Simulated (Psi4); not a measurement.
## Single-point calculation of AlHBrO

AlHBrO, multiplicity 2, SMILES [OH][Al][Br], computed with wB97X-D/def2-SVP, UKS (Psi4 1.11).

The geometry comes from this level: PBE0-D4/def2-TZVP.

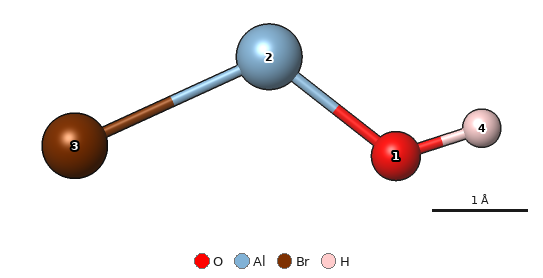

**Figure 1.** The structure (ball-and-stick view, seen on its broad side; atoms are numbered from 1 in the order of the input). Sticks mark near contacts. Bond lengths as drawn: Al–Br 2.27 Å, Al–O 1.69 Å and H–O 0.96 Å.

## Input file (input.inp)
```
memory 1600 mb

molecule {
  0 2
  O     -0.417900     0.558200    -0.729100
  Al    -0.100700    -0.215000     0.745000
  Br     1.740900    -1.539700     0.836000
  H     -1.166700     1.136400    -0.872200
  symmetry c1
}

set reference uks
set puream true
set scf_type pk
set dft_radial_points 150
set dft_spherical_points 974
set maxiter 150

energy_value = energy('wb97x-d/def2-SVP')
```

Run on 1 thread of Intel Xeon @ 2.90GHz (Ice Lake), 192 GiB of memory available, shared host.

Command:
```bash
psi4 -n 1 input.inp input.out
```

## What the program printed
```
Psi4 1.11 release

   => Loading Basis Set <=

    Name: DEF2-SVP
    Role: ORBITAL
    Keyword: BASIS

   => WB97X-D: Empirical Dispersion <=

    Chai and Head-Gordon Dispersion Correction

        s6 =       1.000000

         ---------------------------------------------------------
                                   SCF
                              UKS Reference
                        1 Threads,   1525 MiB Core
         ---------------------------------------------------------

  ==> Geometry <==

    Molecular point group: c1
    Full point group: C1

    Geometry (in Angstrom), charge = 0, multiplicity = 2:

       Center              X                  Y                   Z               Mass
    ------------   -----------------  -----------------  -----------------  -----------------
         O           -1.449707076738     1.512109245411    -1.327427860871    15.994914619570
         AL          -1.132507076738     0.738909245411     0.146672139129    26.981538530000
         BR           0.709092923262    -0.585790754589     0.237672139129    78.918337600000
         H           -2.198507076738     2.090309245411    -1.470527860871     1.007825032230

  Running in c1 symmetry.

  Rotational constants: A =      1.02893  B =      0.07856  C =      0.07299 [cm^-1]
  Rotational constants: A =  30846.57422  B =   2355.19976  C =   2188.13140 [MHz]
  Nuclear repulsion =  193.839924876928848

  Charge       = 0
  Multiplicity = 2
  Electrons    = 57
  Nalpha       = 29
  Nbeta        = 28

  ==> Algorithm <==

  SCF Algorithm Type is PK.
  DIIS enabled.
  MOM disabled.
  Fractional occupation disabled.
  Guess Type is SAD.
  Energy threshold   = 1.00e-06
  Density threshold  = 1.00e-06
  Integral threshold = 1.00e-12

  ==> Primary Basis <==

  Basis Set: DEF2-SVP
    Blend: DEF2-SVP
    Number of shells: 29
    Number of basis functions: 69
    Number of Cartesian functions: 74
    Spherical Harmonics?: true
    Max angular momentum: 2

  ==> DFT Potential <==

   => LibXC <=

    Version 7.1.2

   => Composite Functional: WB97X-D <=

    wB97X-D Hyb-GGA Exchange-Correlation Functional

    Deriv               =              1
    GGA                 =           TRUE
    Meta                =          FALSE

    Exchange Hybrid     =           TRUE
    MP2 Hybrid          =          FALSE

   => Exchange-Correlation Functionals <=

    1.0000   wB97X-D range-separated functional

   => Exact (HF) Exchange <=

    0.7780            HF,LR [omega = 0.2000]
    0.2220               HF

   => LibXC Density Thresholds  <==

    XC_HYB_GGA_XC_WB97X_D:  1.00E-14

   => Molecular Quadrature <=

    Radial Scheme          =       TREUTLER
    Pruning Scheme         =           NONE
    Nuclear Scheme         =       TREUTLER

    Blocking Scheme        =         OCTREE
    BS radius alpha        =              1
    Pruning alpha          =              1
    Radial Points          =            150
    Spherical Points       =            974
    Total Points           =         551609
    Total Blocks           =           3927
    Max Points             =            256
    Max Functions          =             67
    Weights Tolerance      =       1.00E-15

  ==> Integral Setup <==

  Using in-core PK algorithm.
   Calculation information:
      Number of atoms:                   4
      Number of AO shells:              29
      Number of primitives:             65
      Number of atomic orbitals:        74
      Number of basis functions:        69

      Integral cutoff                 1.00e-12
      Number of threads:                 1

  Performing in-core PK
  Using 8751960 doubles for integral storage.
  We computed 76467 shell quartets total.
  Whereas there are 94830 unique shell quartets.

  Computing range-separated integrals for PK
  We computed 76467 wK shell quartets total.
  Whereas there are 94830 wK unique shell quartets.

  ==> DiskJK: Disk-Based J/K Matrices <==

    J tasked:                  Yes
    K tasked:                  Yes
    wK tasked:                 Yes
    Omega:               2.000E-01
    Memory [MiB]:              398
    Schwarz Cutoff:          1E-12

  Cached 100.0% of DFT collocation blocks in 0.729 [GiB].

  Minimum eigenvalue in the overlap matrix is 2.7616509742E-02.
  Reciprocal condition number of the overlap matrix is 7.1460113130E-03.
    Using symmetric orthogonalization.

  ==> Pre-Iterations <==

  SCF Guess: Superposition of Atomic Densities via on-the-fly atomic UHF (no occupation information).

   -------------------------
    Irrep   Nso     Nmo
   -------------------------
     A         69      69
   -------------------------
    Total      69      69
   -------------------------

  ==> Iterations <==

                        Total Energy        Delta E     RMS |[F,P]|

   @UKS iter SAD: -2889.97937366216865   -2.88998e+03   0.00000e+00
   @UKS iter   1: -2891.60713978707690   -1.62777e+00   2.11988e-02 ADIIS/DIIS
   @UKS iter   2: -2891.54902228827223    5.81175e-02   2.06230e-02 ADIIS/DIIS
   @UKS iter   3: -2892.04805419657305   -4.99032e-01   3.25491e-03 ADIIS/DIIS
   @UKS iter   4: -2892.06493947924173   -1.68853e-02   4.57545e-04 ADIIS/DIIS
   @UKS iter   5: -2892.06542702373008   -4.87544e-04   8.71948e-05 DIIS
   @UKS iter   6: -2892.06547606044069   -4.90367e-05   3.53995e-05 DIIS
   @UKS iter   7: -2892.06548671962264   -1.06592e-05   1.13105e-05 DIIS
   @UKS iter   8: -2892.06548797450387   -1.25488e-06   3.42602e-06 DIIS
   @UKS iter   9: -2892.06548808662956   -1.12126e-07   8.13689e-07 DIIS
  Energy and wave function converged.

  ==> Post-Iterations <==

   Electrons on quadrature grid:
      Nalpha   =   29.0000000832 ; deviation = 8.323e-08
      Nbeta    =   28.0000000827 ; deviation = 8.271e-08
      Ntotal   =   57.0000001659 ; deviation = 1.659e-07

   @Spin Contamination Metric:   2.109818825E-03
   @S^2 Expected:                7.500000000E-01
   @S^2 Observed:                7.521098188E-01
   @S   Expected:                5.000000000E-01
   @S   Observed:                5.000000000E-01

    Orbital Energies [Eh]
    ---------------------

    Alpha Occupied:

       1A   -483.045370     2A    -62.627865     3A    -56.434401
       4A    -56.432665     5A    -56.432490     6A    -56.218505
       7A    -19.256311     8A     -8.797331     9A     -6.618480
      10A     -6.612212    11A     -6.611545    12A     -4.289201
      13A     -2.832561    14A     -2.830766    15A     -2.828144
      16A     -2.722753    17A     -2.721137    18A     -2.720591
      19A     -2.715798    20A     -2.715782    21A     -1.074396
      22A     -0.856938    23A     -0.604975    24A     -0.472716
      25A     -0.447422    26A     -0.425696    27A     -0.381079
      28A     -0.381032    29A     -0.289392

    Alpha Virtual:

      30A      0.022217    31A      0.096125    32A      0.110456
      33A      0.172818    34A      0.195457    35A      0.339074
      36A      0.362157    37A      0.401792    38A      0.431167
      39A      0.466142    40A      0.481819    41A      0.519150
      42A      0.568275    43A      0.617184    44A      0.636133
      45A      0.663862    46A      0.689969    47A      0.741399
      48A      0.771880    49A      0.816387    50A      0.838043
      51A      0.884397    52A      1.081255    53A      1.105248
      54A      1.124255    55A      1.280169    56A      1.310573
      57A      1.558173    58A      1.809892    59A      2.314096
      60A      2.769484    61A      2.908642    62A      3.043024
      63A      3.188719    64A      3.529610    65A      3.530795
      66A      3.572314    67A      3.587335    68A      3.762556
      69A      3.774233

    Beta Occupied:

       1A   -483.044932     2A    -62.627556     3A    -56.433515
       4A    -56.432457     5A    -56.432189     6A    -56.215719
       7A    -19.253681     8A     -8.796745     9A     -6.617109
      10A     -6.611969    11A     -6.611144    12A     -4.285804
      13A     -2.830126    14A     -2.826583    15A     -2.824852
      16A     -2.721868    17A     -2.720451    18A     -2.719826
      19A     -2.715576    20A     -2.715555    21A     -1.067472
      22A     -0.850564    23A     -0.600258    24A     -0.453164
      25A     -0.432136    26A     -0.422890    27A     -0.379116
      28A     -0.376492

    Beta Virtual:

      29A     -0.066395    30A      0.035506    31A      0.104827
      32A      0.118063    33A      0.181506    34A      0.197912
      35A      0.353748    36A      0.367130    37A      0.411888
      38A      0.459357    39A      0.479929    40A      0.509543
      41A      0.537698    42A      0.579031    43A      0.622012
      44A      0.641777    45A      0.670666    46A      0.695659
      47A      0.746099    48A      0.776815    49A      0.823922
      50A      0.844211    51A      0.898615    52A      1.083265
      53A      1.112654    54A      1.130456    55A      1.284184
      56A      1.313343    57A      1.558493    58A      1.811620
      59A      2.315755    60A      2.776881    61A      2.916116
      62A      3.044505    63A      3.196335    64A      3.530044
      65A      3.531268    66A      3.573582    67A      3.588774
      68A      3.764371    69A      3.776669

    Final Occupation by Irrep:
              A
    DOCC [    28 ]
    SOCC [     1 ]
    NA   [    29 ]
    NB   [    28 ]

  @UKS Final Energy: -2892.06548808662956

   => Energetics <=

    Nuclear Repulsion Energy =            193.8399248769288477
    One-Electron Energy =               -4410.7307514617314155
    Two-Electron Energy =                1413.1499246467042212
    DFT Exchange-Correlation Energy =     -88.3240939713164437
    Empirical Dispersion Energy =          -0.0004921772149489
    VV10 Nonlocal Energy =                  0.0000000000000000
    Total Energy =                      -2892.0654880866295571

  UHF NO Occupations:
  HONO-2 :   27  A 1.9997754
  HONO-1 :   28  A 1.9993406
  HONO-0 :   29  A 1.0000000
  LUNO+0 :   30  A 0.0006594
  LUNO+1 :   31  A 0.0002246
  LUNO+2 :   32  A 0.0001314
  LUNO+3 :   33  A 0.0000138

Computation Completed

Properties will be evaluated at   0.000000,   0.000000,   0.000000 [a0]

Properties computed using the SCF density matrix

 Multipole Moments:

 ------------------------------------------------------------------------------------
     Multipole            Electronic (a.u.)      Nuclear  (a.u.)        Total (a.u.)
 ------------------------------------------------------------------------------------

 L = 1.  Multiply by 2.5417464519 to convert [e a0] to [Debye]
 Dipole X            :          6.0312126           -6.9929379           -0.9617253
 Dipole Y            :         -5.6168114            6.2178169            0.6010055
 Dipole Z            :          3.7190265           -3.5237498            0.1952767
 Magnitude           :                                                    1.1507633

 ------------------------------------------------------------------------------------

	total time  =         18 seconds =       0.30 minutes

    Psi4 run time: 0:00:18.73
```

## Summary

- outcome: converged
- total energy: −2892.065488 hartree
- dispersion energy: −0.000492 hartree
- basis functions: 69
- ⟨S²⟩: 0.752
- dipole moment: 2.92 D
- wall time: 20 s
- peak memory: 1.1 GiB
